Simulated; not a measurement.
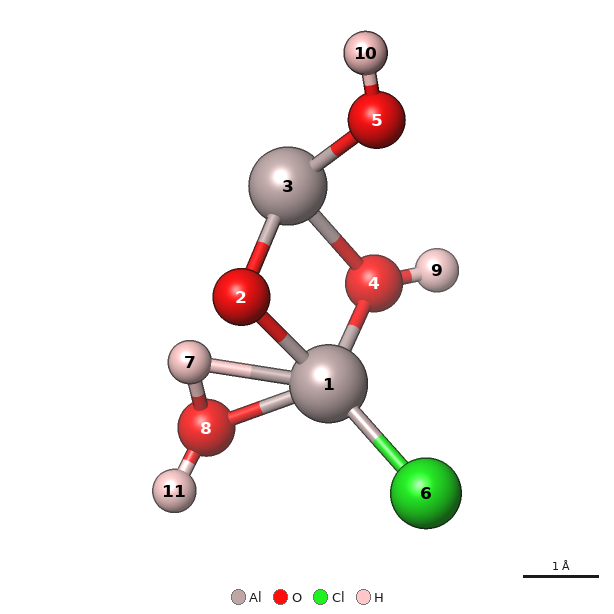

Simulated data, not a measurement (program: the program).

Orthographic view. Depth is shown by fading: the farther an atom, the more it takes the colour of the background. Charge 0, doublet. Geometry: start.

Write a Z-matrix (Å, degrees) in the order of the atom numbers, with these reference atoms: 2 to 1; 3 to 2, 1; 4 to 1, 2, 3; 5 to 3, 2, 1; 6 to 1, 4, 3; 7 to 1, 4, 3; 8 to 7, 2, 3; 9 to 4, 1, 2; 10 to 5, 3, 2; 11 to 8, 7, 2.

```
Al 
O    1   1.822
Al   2   1.809   1    97.1
O    1   1.784   2    88.0   3    -5.4
O    3   1.725   2   116.4   1   -92.5
Cl   1   2.090   4   120.0   3  -139.7
H    1   1.894   4   104.4   3    42.9
O    7   1.148   2   136.5   3    82.9
H    4   0.961   1   133.1   2   153.7
H    5   0.958   3   121.9   2  -117.9
H    8   0.963   7   121.2   2   132.2
```

Timing: the PBE0-D4/def2-SVP run behind this (11 atoms in its input) took 2.2 min of wall time on 4 threads of AMD EPYC 7R13. The host was shared with other jobs. The program was a development build.
